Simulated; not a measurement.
**SnCl2 (SMILES [Cl][Sn][Cl]): the electronic atomisation energy, rung by rung**

SnCl2 has 3 atoms, charge 0, and is taken as a singlet. As SMILES, `[Cl][Sn][Cl]`. Geometry: a GFN2-xTB relaxation, a rough one for these elements and not checked as a minimum.

| atom | x (Å) | y (Å) | z (Å) |
| --- | --- | --- | --- |
| Sn | 0.0049 | -0.0072 | -1.0237 |
| Cl | 1.8126 | -0.0190 | 0.5210 |
| Cl | -1.8175 | 0.0262 | 0.5027 |

Quantity: the electronic atomisation energy, in eV. The values are calculated. Electronic energies at fixed atoms, without zero-point motion or spin-orbit coupling.

| level | kind | program | value (eV) | less CCSD(T)/def2-SVP | CPU time (all runs) |
| --- | --- | --- | --- | --- | --- |
| HF/def2-SVP (core potential) | Hartree–Fock | unnamed code | 5.31 | -1.68 | 0.95 s |
| SVWN5/def2-SVP (core potential) | LDA | unnamed code | 9.42 | +2.43 | 2 s |
| BLYP/def2-SVP (core potential) | GGA | unnamed code | 7.87 | +0.88 | 3.1 s |
| PBE/def2-SVP (core potential) | GGA | unnamed code | 8.25 | +1.26 | 3 s |
| revPBE/def2-SVP (core potential) | GGA | unnamed code | 7.85 | +0.86 | 3.1 s |
| r2SCAN/def2-SVP (core potential) | meta-GGA | unnamed code | 8.07 | +1.08 | 7.5 s |
| B3LYP/def2-SVP (core potential) | global hybrid | unnamed code | 7.73 | +0.74 | 3.6 s |
| CCSD(T)/def2-SVP (core potential) | coupled cluster or CI | unnamed code | 6.99 | 0.00 | 2.6 s |

Differences are taken from CCSD(T)/def2-SVP (core potential) for orientation; it has basis-set and higher-order errors of its own. The values span 5.31 to 9.42 eV. In the correlated wave-function rows the outer d shell of Sn is correlated, in sets not made for it. CPU times are rough (shared hosts): they show what a rung costs within a factor of a few.

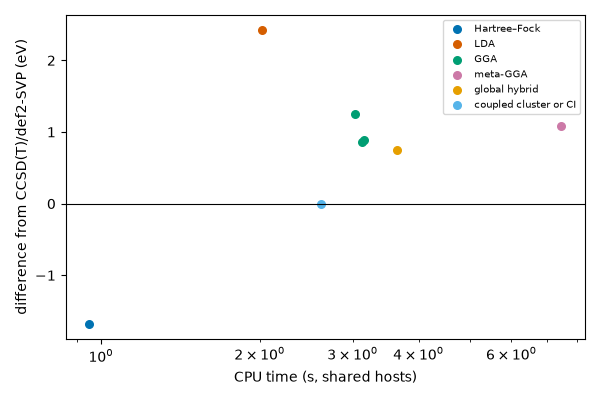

Difference from CCSD(T)/def2-SVP against processor time, one point a level.

Hardware used for the timed runs behind this: one thread of AMD EPYC 9R45 (Zen 5). The machines were shared with other jobs. The program was a development build.
